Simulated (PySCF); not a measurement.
```yaml
atoms:
  - { symbol: Si, position_ang: [-0.1845, 0.1000, -0.0060] }
  - { symbol: F, position_ang: [1.3767, 0.2773, 0.3518] }
  - { symbol: H, position_ang: [-0.6819, 1.4072, -0.4893] }
  - { symbol: H, position_ang: [-0.2872, -0.9367, -1.0572] }
  - { symbol: H, position_ang: [-0.8818, -0.3186, 1.2303] }
  - { symbol: C, position_ang: [4.4709, 0.8884, 0.6113] }
  - { symbol: N, position_ang: [5.5764, 1.1883, 0.6450] }
  - { symbol: H, position_ang: [3.4356, 0.6114, 0.5766] }
```

Geometry: PBE0-D3(BJ)/def2-TZVPD.

These are results of wB97M-D3(BJ)/def2-TZVPD, SCF density, gas phase in PySCF 2.14.0, not measurements.

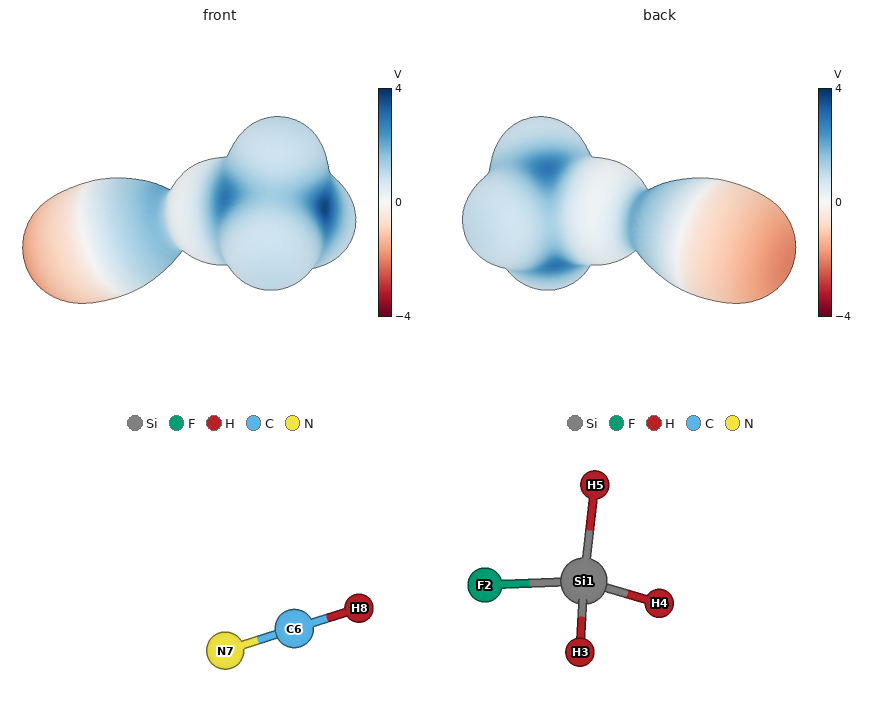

FH3Si···HCN (SMILES F[SiH3].C#N). The molecular electrostatic potential painted on the density surface at 0.004 e/bohr³, seen from the front and from behind; red is negative and blue positive. The bare structure is drawn below in the same view.

### Describe the electrostatic potential map.

The most negative region (about −1.9 V, or −44 kcal/mol for a unit charge) lies over N7, the most positive (about +3.4 V, or +78 kcal/mol for a unit charge) over Si1. N7 is a likely acceptor of a hydrogen bond.

### What dipole moment does the calculation give?

Its dipole moment is 5.05 D.

Run time: the PySCF run behind this (8 atoms in its input) needed 44 s on one thread of Intel Xeon Platinum 8259CL, with a peak memory of 0.84 GiB. The host was shared with other jobs, which can slow a run.
